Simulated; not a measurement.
## SiN3H10F: molecular dynamics (part 2 of 5)

The same run, continued: SiN3H10F; RKS PBE0/6-31G. It belongs to a series of runs on one base structure; here: dynamics from the highest image of the converged band.

Geometry of the input (Å):
```
Si -1.0132  -1.0556  -0.1610
N  -0.4074  -0.5090  1.4461
H  -0.6353  -2.4826  -0.4162
H  -2.5147  -0.9719  0.0420
N  -0.7723  0.0240  -1.5373
H  1.5402  0.2678  -0.1796
F  1.4914  -0.8278  -0.4598
H  0.5008  1.0889  0.9329
N  1.2145  1.4549  0.2664
H  -1.0841  -0.3980  2.1893
H  0.4658  -0.9224  1.7510
H  -1.5553  0.4257  -2.0270
H  0.0902  -0.0523  -2.0541
H  1.9362  2.0194  0.6995
H  0.7432  1.9386  -0.4922
```

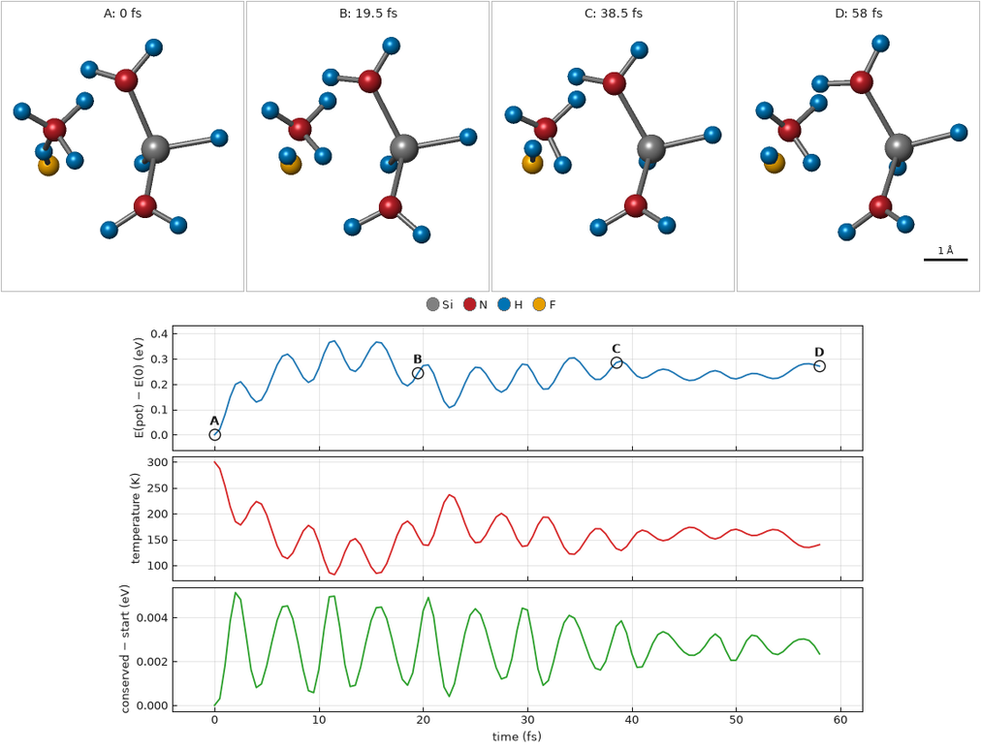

*Frames of the molecular dynamics (ball-and-stick, seen at a tilt) above the curves, on which the letters mark them.*

The trajectory kept here has 117 frames over 58 fs. The temperature starts at 300 K, ranges from 82 to 300 K and averages 156 K over the second half. The potential energy ends 0.271 eV above its first value. The conserved quantity stays within 0.0051 eV. After an unweighted best fit of the last frame on the first, the root-mean-square displacement is 0.23 Å.

```
Total energy: -15214.41508190 eV, -559.1194415591 hartree
Atom 0 at    -1.192667    -1.042407    -0.137099 Å, force    -0.190936     1.355607    -0.304241 eV/Å
Atom 1 at    -0.381445    -0.617226     1.404089 Å, force     0.376794    -0.145389    -0.502784 eV/Å
Atom 2 at    -1.075088    -2.455717    -0.524743 Å, force     0.271067    -0.559010    -0.030650 eV/Å
Atom 3 at    -2.619766    -0.709976     0.158468 Å, force    -0.275307    -0.020708    -0.005408 eV/Å
Atom 4 at    -0.767334    -0.025533    -1.554047 Å, force     0.252348    -0.354967     0.059718 eV/Å
Atom 5 at     1.787534     0.260215    -0.277962 Å, force    -0.430533     0.337297     0.526797 eV/Å
Atom 6 at     1.719538    -0.768283    -0.406795 Å, force     0.295949    -0.714463    -0.289811 eV/Å
Atom 7 at     0.554238     1.006954     0.877843 Å, force     0.359369     0.384596    -0.442581 eV/Å
Atom 8 at     1.229374     1.499336     0.239843 Å, force    -1.193194    -2.198710    -0.133668 eV/Å
Atom 9 at    -0.857876    -0.568622     2.294120 Å, force     0.034172    -0.068087    -0.185460 eV/Å
Atom 10 at     0.596301    -0.894892     1.408522 Å, force    -0.069015    -0.100587     0.352023 eV/Å
Atom 11 at    -1.373280     0.642274    -2.008720 Å, force    -0.133422    -0.187142     0.265734 eV/Å
Atom 12 at     0.051470    -0.278321    -2.102447 Å, force    -0.225261     0.097316     0.322936 eV/Å
Atom 13 at     1.767804     2.164500     0.689853 Å, force     1.362396     1.736059     0.984044 eV/Å
Atom 14 at     0.718633     1.833206    -0.548732 Å, force    -0.434425     0.438189    -0.616651 eV/Å
Dipole moment:    -0.119107     0.692190     0.208276 e Å
```

## Trajectory as extended XYZ (Å, eV, eV/Å), 52 of the 117 frames kept, from step=0 to step=116
```
15
Properties=species:S:1:pos:R:3:forces:R:3 step=0 time_fs=0.0 energy=-15214.68626 temperature=300.0
Si   -1.0132   -1.0556   -0.1610    0.0035  -0.0018   0.0014
N    -0.4074   -0.5090    1.4461    0.0052   0.0026   0.0012
H    -0.6353   -2.4826   -0.4162   -0.0029  -0.0010  -0.0004
H    -2.5147   -0.9719    0.0420   -0.0017   0.0002   0.0003
N    -0.7723    0.0240   -1.5373    0.0029   0.0012   0.0012
H     1.5402    0.2678   -0.1796    0.0013   0.0055   0.0033
F     1.4914   -0.8278   -0.4598   -0.0054   0.0014   0.0002
H     0.5008    1.0889    0.9329   -0.0066  -0.0002  -0.0050
N     1.2145    1.4549    0.2664    0.0114  -0.0026   0.0054
H    -1.0841   -0.3980    2.1893   -0.0013  -0.0004  -0.0003
H     0.4658   -0.9224    1.7510   -0.0007  -0.0026  -0.0008
H    -1.5553    0.4257   -2.0270    0.0010  -0.0002   0.0003
H     0.0902   -0.0523   -2.0541   -0.0008   0.0002  -0.0041
H     1.9362    2.0194    0.6995   -0.0004   0.0013  -0.0020
H     0.7432    1.9386   -0.4922   -0.0054  -0.0032  -0.0008
15
Properties=species:S:1:pos:R:3:forces:R:3 step=2 time_fs=1.0 energy=-15214.60663 temperature=253.7
Si   -1.0189   -1.0546   -0.1598    0.1257  -0.2148  -0.1185
N    -0.4066   -0.5110    1.4469    1.4695  -0.3450  -0.6166
H    -0.6193   -2.4904   -0.4168   -0.1035   0.2196   0.0377
H    -2.5240   -0.9832    0.0508    0.0851   0.0188  -0.0267
N    -0.7695    0.0268   -1.5423   -0.3441  -0.0247   0.0817
H     1.5391    0.2598   -0.1828    0.0665   0.0820  -0.0752
F     1.4945   -0.8306   -0.4583   -0.0083   0.0460   0.0191
H     0.5028    1.0509    0.9392    0.3464   0.3384  -0.4272
N     1.2174    1.4620    0.2658   -1.8440  -1.6585  -0.2519
H    -1.0607   -0.4034    2.1803   -0.7415   0.1312   0.8485
H     0.4954   -0.9107    1.7485   -0.7466   0.2370  -0.2663
H    -1.5669    0.4106   -2.0384    0.3283  -0.0948   0.1008
H     0.0979   -0.0560   -2.0509   -0.0578   0.0299  -0.0380
H     1.9022    2.0040    0.6936    1.5235   1.1760   0.9015
H     0.7293    1.9472   -0.4741   -0.0991   0.0590  -0.1688
15
Properties=species:S:1:pos:R:3:forces:R:3 step=5 time_fs=2.5 energy=-15214.47669 temperature=178.1
Si   -1.0272   -1.0532   -0.1580    0.2889  -0.4411  -0.2600
N    -0.4035   -0.5145    1.4473    2.2562  -0.4417  -0.9603
H    -0.5973   -2.4976   -0.4168   -0.2313   0.4539   0.0739
H    -2.5362   -0.9997    0.0634    0.1879   0.0481  -0.0659
N    -0.7658    0.0311   -1.5496   -0.6293  -0.1595   0.2952
H     1.5389    0.2493   -0.1893    0.1642   0.1632  -0.1790
F     1.4991   -0.8349   -0.4561   -0.0072   0.1113   0.0416
H     0.5123    1.0009    0.9405    0.5382   0.7492  -0.6965
N     1.2191    1.4703    0.2646   -2.8096  -2.7551  -0.2659
H    -1.0398   -0.4091    2.1832   -1.0775   0.1993   1.2716
H     0.5254   -0.8889    1.7397   -1.2110   0.2687  -0.4000
H    -1.5778    0.3861   -2.0536    0.5772  -0.1126   0.1278
H     0.1083   -0.0611   -2.0468   -0.1318   0.0598  -0.0755
H     1.8807    2.0037    0.7023    2.2250   1.7531   1.3643
H     0.7065    1.9612   -0.4502   -0.1398   0.1035  -0.2713
15
Properties=species:S:1:pos:R:3:forces:R:3 step=7 time_fs=3.5 energy=-15214.53651 temperature=211.8
Si   -1.0326   -1.0524   -0.1570    0.3841  -0.5005  -0.3105
N    -0.3996   -0.5173    1.4467    1.4708  -0.1963  -0.4928
H    -0.5852   -2.4974   -0.4160   -0.2887   0.5193   0.0774
H    -2.5422   -1.0102    0.0711    0.2239   0.0681  -0.0896
N    -0.7638    0.0338   -1.5543   -0.6001  -0.3187   0.5260
H     1.5406    0.2442   -0.1955    0.2226   0.1786  -0.2379
F     1.5022   -0.8377   -0.4545    0.0015   0.1625   0.0518
H     0.5249    0.9760    0.9334    0.4435   0.9043  -0.6075
N     1.2179    1.4736    0.2636   -1.6396  -1.9415   0.4174
H    -1.0383   -0.4106    2.1998   -0.5440   0.1163   0.6572
H     0.5316   -0.8712    1.7292   -0.9662   0.0782  -0.2949
H    -1.5786    0.3684   -2.0622    0.5089  -0.0296   0.0285
H     0.1138   -0.0638   -2.0449   -0.1611   0.0665  -0.0895
H     1.8921    2.0237    0.7239    1.0125   0.8106   0.5766
H     0.6897    1.9717   -0.4373   -0.0682   0.0823  -0.2123
15
Properties=species:S:1:pos:R:3:forces:R:3 step=9 time_fs=4.5 energy=-15214.54850 temperature=218.6
Si   -1.0379   -1.0518   -0.1560    0.4754  -0.4758  -0.3189
N    -0.3946   -0.5201    1.4459    0.0666   0.1806   0.1254
H    -0.5759   -2.4922   -0.4144   -0.3177   0.5048   0.0634
H    -2.5461   -1.0200    0.0779    0.2272   0.0876  -0.1090
N    -0.7623    0.0362   -1.5586   -0.4338  -0.5015   0.8038
H     1.5444    0.2407   -0.2041    0.2635   0.1580  -0.2809
F     1.5053   -0.8403   -0.4530    0.0186   0.2295   0.0573
H     0.5417    0.9597    0.9206    0.2071   0.9251  -0.3337
N     1.2157    1.4755    0.2628   -0.1417  -0.7097   1.0141
H    -1.0419   -0.4110    2.2225    0.1978  -0.0046  -0.2364
H     0.5287   -0.8527    1.7160   -0.3227  -0.2250  -0.0696
H    -1.5745    0.3506   -2.0707    0.2843   0.0999  -0.1423
H     0.1178   -0.0658   -2.0439   -0.1652   0.0620  -0.0965
H     1.9130    2.0513    0.7508   -0.4333  -0.3412  -0.4023
H     0.6723    1.9829   -0.4265    0.0737   0.0102  -0.0744
15
Properties=species:S:1:pos:R:3:forces:R:3 step=11 time_fs=5.5 energy=-15214.46048 temperature=167.4
Si   -1.0431   -1.0514   -0.1552    0.5690  -0.3675  -0.2905
N    -0.3897   -0.5228    1.4451   -1.3526   0.5395   0.5074
H    -0.5696   -2.4822   -0.4123   -0.3160   0.4123   0.0338
H    -2.5479   -1.0290    0.0837    0.1961   0.1060  -0.1222
N    -0.7610    0.0384   -1.5624   -0.2352  -0.6606   1.0665
H     1.5506    0.2388   -0.2153    0.2726   0.1075  -0.2964
F     1.5084   -0.8429   -0.4514    0.0462   0.3139   0.0557
H     0.5603    0.9521    0.9047   -0.1395   0.7813   0.0793
N     1.2133    1.4770    0.2628    0.9730   0.3441   1.1102
H    -1.0438   -0.4114    2.2431    0.7556  -0.0968  -0.9352
H     0.5229   -0.8365    1.7021    0.5005  -0.5439   0.1909
H    -1.5678    0.3336   -2.0805    0.0063   0.2271  -0.3214
H     0.1202   -0.0673   -2.0438   -0.1408   0.0476  -0.0983
H     1.9301    2.0759    0.7741   -1.3776  -1.1145  -1.0607
H     0.6557    1.9942   -0.4163    0.2423  -0.0961   0.0810
15
Properties=species:S:1:pos:R:3:forces:R:3 step=14 time_fs=7.0 energy=-15214.36758 temperature=113.0
Si   -1.0504   -1.0510   -0.1541    0.7140  -0.0748  -0.2141
N    -0.3841   -0.5262    1.4445   -2.2299   0.7146   0.5210
H    -0.5657   -2.4603   -0.4086   -0.2582   0.1468  -0.0313
H    -2.5472   -1.0406    0.0901    0.0935   0.1302  -0.1270
N    -0.7595    0.0407   -1.5666   -0.1591  -0.7556   1.2431
H     1.5648    0.2375   -0.2374    0.2047   0.0067  -0.2427
F     1.5132   -0.8464   -0.4490    0.1090   0.4570   0.0325
H     0.5846    0.9537    0.8836   -0.7141   0.3174   0.7452
N     1.2110    1.4797    0.2640    1.7440   1.2527   0.5280
H    -1.0326   -0.4139    2.2566    0.9248  -0.1236  -1.1898
H     0.5246   -0.8224    1.6851    1.1201  -0.7468   0.3532
H    -1.5581    0.3125   -2.1012   -0.2133   0.3066  -0.4162
H     0.1214   -0.0687   -2.0454   -0.0644   0.0137  -0.0877
H     1.9304    2.0923    0.7896   -1.6901  -1.4150  -1.3079
H     0.6354    2.0092   -0.3994    0.4190  -0.2298   0.1939
15
Properties=species:S:1:pos:R:3:forces:R:3 step=16 time_fs=8.0 energy=-15214.42292 temperature=145.0
Si   -1.0550   -1.0508   -0.1535    0.8031   0.1727  -0.1662
N    -0.3822   -0.5278    1.4446   -1.5249   0.4950   0.2082
H    -0.5662   -2.4436   -0.4064   -0.1909  -0.0863  -0.0804
H    -2.5455   -1.0468    0.0929    0.0017   0.1434  -0.1206
N    -0.7586    0.0416   -1.5684   -0.3364  -0.7061   1.1364
H     1.5769    0.2370   -0.2550    0.1052  -0.0552  -0.1482
F     1.5164   -0.8485   -0.4473    0.1622   0.5469   0.0008
H     0.5931    0.9593    0.8776   -0.9270   0.0270   0.9739
N     1.2110    1.4826    0.2654    1.5537   1.1824  -0.0157
H    -1.0143   -0.4170    2.2517    0.5706  -0.0615  -0.7732
H     0.5383   -0.8216    1.6778    0.7038  -0.5993   0.2123
H    -1.5538    0.3019   -2.1198   -0.1227   0.2606  -0.2883
H     0.1213   -0.0695   -2.0475   -0.0111  -0.0109  -0.0634
H     1.9109    2.0866    0.7845   -1.2106  -1.0618  -1.0031
H     0.6266    2.0166   -0.3860    0.4232  -0.2468   0.1277
15
Properties=species:S:1:pos:R:3:forces:R:3 step=18 time_fs=9.0 energy=-15214.47952 temperature=177.4
Si   -1.0593   -1.0505   -0.1530    0.8740   0.4217  -0.1330
N    -0.3813   -0.5291    1.4448   -0.1231   0.1218  -0.3960
H    -0.5686   -2.4278   -0.4050   -0.1137  -0.3259  -0.1255
H    -2.5437   -1.0516    0.0946   -0.0920   0.1540  -0.1087
N    -0.7579    0.0420   -1.5694   -0.6061  -0.6049   0.8821
H     1.5898    0.2359   -0.2741   -0.0223  -0.1015  -0.0144
F     1.5197   -0.8503   -0.4457    0.2180   0.6196  -0.0423
H     0.5928    0.9652    0.8806   -0.8485  -0.0802   0.8669
N     1.2119    1.4862    0.2667    0.6091   0.3407  -0.5598
H    -0.9907   -0.4206    2.2397   -0.0816   0.0525   0.0458
H     0.5585   -0.8265    1.6725   -0.1033  -0.3313  -0.0257
H    -1.5507    0.2938   -2.1411    0.0911   0.1678  -0.0453
H     0.1211   -0.0703   -2.0503    0.0209  -0.0321  -0.0166
H     1.8801    2.0711    0.7702   -0.1457  -0.2118  -0.2773
H     0.6218    2.0217   -0.3714    0.3233  -0.1905  -0.0502
15
Properties=species:S:1:pos:R:3:forces:R:3 step=20 time_fs=10.0 energy=-15214.42298 temperature=144.3
Si   -1.0633   -1.0501   -0.1525    0.9170   0.6285  -0.1188
N    -0.3806   -0.5303    1.4447    1.2692  -0.2233  -1.1247
H    -0.5721   -2.4150   -0.4048   -0.0437  -0.5275  -0.1587
H    -2.5429   -1.0549    0.0952   -0.1703   0.1618  -0.0949
N    -0.7576    0.0421   -1.5698   -0.8262  -0.5032   0.5733
H     1.6026    0.2338   -0.2933   -0.1551  -0.1278   0.1409
F     1.5231   -0.8518   -0.4441    0.2688   0.6662  -0.0921
H     0.5847    0.9705    0.8918   -0.5092   0.0010   0.4765
N     1.2133    1.4900    0.2676   -0.9195  -1.1200  -1.0842
H    -0.9680   -0.4237    2.2282   -0.7839   0.1738   0.9632
H     0.5777   -0.8346    1.6669   -0.8334  -0.0863  -0.2257
H    -1.5467    0.2874   -2.1629    0.2957   0.0760   0.2190
H     0.1211   -0.0715   -2.0531    0.0225  -0.0473   0.0547
H     1.8481    2.0539    0.7533    1.3195   1.0043   0.7649
H     0.6201    2.0250   -0.3573    0.1487  -0.0762  -0.2934
15
Properties=species:S:1:pos:R:3:forces:R:3 step=23 time_fs=11.5 energy=-15214.31473 temperature=81.9
Si   -1.0687   -1.0490   -0.1518    0.9175   0.7690  -0.1360
N    -0.3776   -0.5325    1.4431    1.8883  -0.3702  -1.3800
H    -0.5780   -2.4057   -0.4073    0.0106  -0.6655  -0.1719
H    -2.5448   -1.0570    0.0944   -0.2275   0.1684  -0.0782
N    -0.7583    0.0414   -1.5696   -0.8626  -0.4258   0.2158
H     1.6187    0.2284   -0.3191   -0.3151  -0.1265   0.3642
F     1.5284   -0.8534   -0.4417    0.3216   0.6716  -0.1662
H     0.5646    0.9790    0.9156    0.1219   0.2276  -0.2060
N     1.2139    1.4940    0.2676   -2.2126  -2.4796  -1.0059
H    -0.9486   -0.4252    2.2292   -1.0425   0.2026   1.3081
H     0.5908   -0.8480    1.6543   -1.2096   0.0715  -0.3132
H    -1.5352    0.2789   -2.1910    0.3640   0.0133   0.4661
H     0.1214   -0.0741   -2.0562   -0.0106  -0.0588   0.1878
H     1.8268    2.0484    0.7440    2.3607   1.8837   1.5204
H     0.6196    2.0291   -0.3421   -0.1041   0.1186  -0.6051
15
Properties=species:S:1:pos:R:3:forces:R:3 step=25 time_fs=12.5 energy=-15214.39221 temperature=126.1
Si   -1.0720   -1.0480   -0.1514    0.8754   0.7198  -0.1682
N    -0.3741   -0.5342    1.4409    1.0659  -0.1666  -0.7256
H    -0.5819   -2.4072   -0.4111   -0.0008  -0.6149  -0.1520
H    -2.5487   -1.0564    0.0930   -0.2146   0.1694  -0.0729
N    -0.7595    0.0406   -1.5694   -0.6767  -0.4385   0.1376
H     1.6258    0.2233   -0.3323   -0.3748  -0.0990   0.4785
F     1.5322   -0.8541   -0.4403    0.3360   0.6301  -0.2075
H     0.5518    0.9871    0.9299    0.4216   0.3171  -0.5008
N     1.2125    1.4947    0.2668   -1.4442  -1.7900  -0.0047
H    -0.9479   -0.4237    2.2450   -0.5198   0.0837   0.5701
H     0.5856   -0.8562    1.6423   -0.8940   0.0069  -0.2199
H    -1.5233    0.2735   -2.2046    0.2048   0.0367   0.4671
H     0.1216   -0.0765   -2.0561   -0.0237  -0.0615   0.2673
H     1.8392    2.0661    0.7548    1.3880   1.0283   0.7824
H     0.6184    2.0329   -0.3388   -0.1430   0.1786  -0.6515
15
Properties=species:S:1:pos:R:3:forces:R:3 step=27 time_fs=13.5 energy=-15214.43606 temperature=151.7
Si   -1.0749   -1.0467   -0.1510    0.8040   0.5706  -0.2055
N    -0.3699   -0.5361    1.4381   -0.2675   0.1788   0.0746
H    -0.5858   -2.4145   -0.4163   -0.0463  -0.4612  -0.1116
H    -2.5546   -1.0541    0.0908   -0.1633   0.1676  -0.0723
N    -0.7612    0.0396   -1.5690   -0.3866  -0.4889   0.2001
H     1.6294    0.2173   -0.3408   -0.3921  -0.0524   0.5539
F     1.5362   -0.8544   -0.4389    0.3329   0.5593  -0.2386
H     0.5430    0.9981    0.9396    0.5652   0.3247  -0.6115
N     1.2102    1.4942    0.2659   -0.2598  -0.5058   0.9835
H    -0.9520   -0.4215    2.2662    0.1556  -0.0687  -0.4043
H     0.5720   -0.8645    1.6282   -0.2096  -0.1787  -0.0367
H    -1.5095    0.2685   -2.2137   -0.0755   0.1003   0.3461
H     0.1215   -0.0795   -2.0535   -0.0072  -0.0626   0.3164
H     1.8648    2.0933    0.7729   -0.0244  -0.2047  -0.2712
H     0.6160    2.0384   -0.3416   -0.0253   0.1217  -0.5230
15
Properties=species:S:1:pos:R:3:forces:R:3 step=30 time_fs=15.0 energy=-15214.34135 temperature=97.0
Si   -1.0788   -1.0444   -0.1506    0.6583   0.2431  -0.2504
N    -0.3642   -0.5385    1.4342   -1.9424   0.6340   0.7041
H    -0.5927   -2.4331   -0.4259   -0.1466  -0.1216  -0.0284
H    -2.5661   -1.0478    0.0863   -0.0394   0.1596  -0.0755
N    -0.7641    0.0373   -1.5681    0.0225  -0.5700   0.4263
H     1.6278    0.2075   -0.3437   -0.3532   0.0502   0.5942
F     1.5424   -0.8543   -0.4371    0.3021   0.4154  -0.2653
H     0.5397    1.0202    0.9435    0.4750   0.1764  -0.4551
N     1.2065    1.4930    0.2659    0.8383   1.0864   1.3776
H    -0.9542   -0.4198    2.2888    0.7619  -0.2127  -1.3076
H     0.5504   -0.8808    1.6071    0.8935  -0.5029   0.2441
H    -1.4911    0.2630   -2.2218   -0.5034   0.2061   0.0869
H     0.1215   -0.0851   -2.0440    0.0747  -0.0603   0.3104
H     1.8998    2.1281    0.7932   -1.3598  -1.3582  -1.2247
H     0.6126    2.0481   -0.3544    0.3184  -0.1455  -0.1367
```

Cost: the PBE0/6-31G dynamics run behind this (15 atoms in its input) took 7.3 min of wall time on one thread of Arm Neoverse V2. Command: `dft run input.yaml --threads 1 --pin off --max-ram 2048MiB --backend cpu --events-out ev --progress --plain --runs-dir out`. The host was shared with other jobs. The program was a development build.
